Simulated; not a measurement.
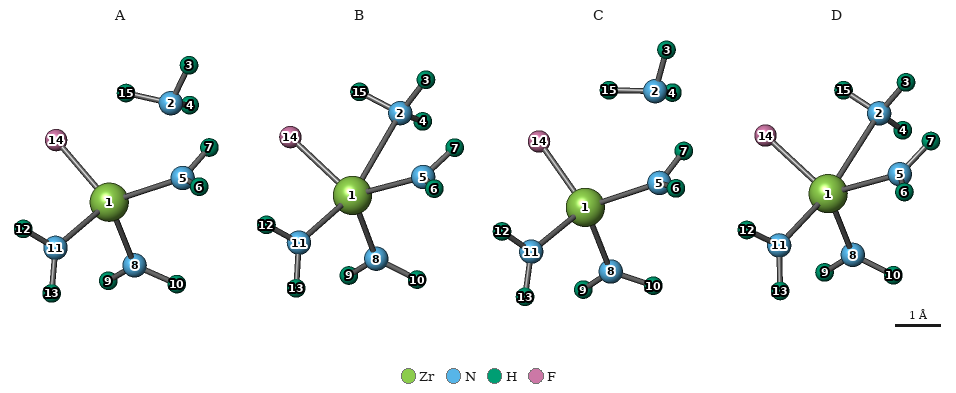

4 geometries from one relaxation of ZrN$_{4}$H$_{9}$F, in shuffled order. Style: ball-and-stick. Shown from a free direction.

The run was meant to prepare an end point of a later path (reaction) calculation, from a guessed geometry; whether the relaxed structure still is that end point isn't judged here.

Level of theory: RKS PBE/def2-SVP. Settings: no spin polarisation; force threshold 0.03 eV/Å; at most 50 steps.

**Order the frames from highest to lowest energy.**

C, A, B, D. They are steps 0, 2, 4, 11, at +0.312 eV, +0.226 eV, +0.110 eV relative to the last. The energy falls by 0.312 eV in 11 geometry steps. Largest force component: 0.47 eV/Å at the start, 0.021 eV/Å at the end. H4 moves most after the best rigid fit: 0.89 Å. By element the largest moves are H 0.89 Å, N 0.60 Å, F 0.39 Å, Zr 0.34 Å. Near-neighbour distances that change, for instance: Zr1–H4 4.074 → 3.102 Å, Zr1–H3 4.143 → 3.189 Å, Zr1–N2 3.405 → 2.550 Å, Zr1–H15 3.143 → 2.948 Å. New bonds form, among them: Zr1–N2 (3.41 → 2.55 Å). Among the angles between lasting bonds that change: Zr1–N5–H7 111.9° → 128.7°, Zr1–N5–H6 137.4° → 122.8°, N11–Zr1–F14 108.0° → 98.0°. The run took 30 s on 4 threads of Arm Neoverse V2, with other jobs on the host, peak memory 0.21 GiB.
